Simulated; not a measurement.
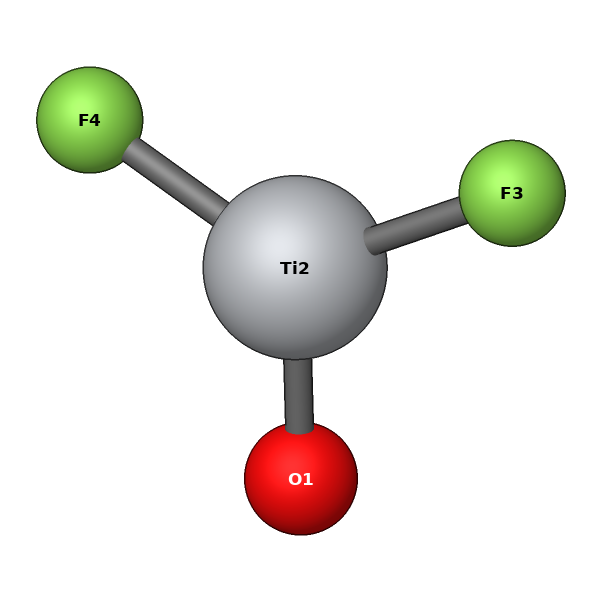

The questions are on Mulliken charges. Charge 0, singlet. Computed geometry: PBE0-D4/def2-TZVP optimisation. No frequency run is at hand to confirm it as a minimum. Method: RKS PBE0-D4/def2-TZVP.

List the Mulliken charges.

| atom | value (e) |
| --- | --- |
| O1 | −0.52 |
| Ti2 | 1.51 |
| F3 | −0.50 |
| F4 | −0.50 |

Mulliken values depend strongly on the basis set and can even reverse the polarity of a bond.

The PBE0-D4/def2-TZVP run behind this (4 atoms in its input) needed 21 s of wall time on 2 threads of Arm Neoverse V1. The host was shared with other jobs. The program was a development build.
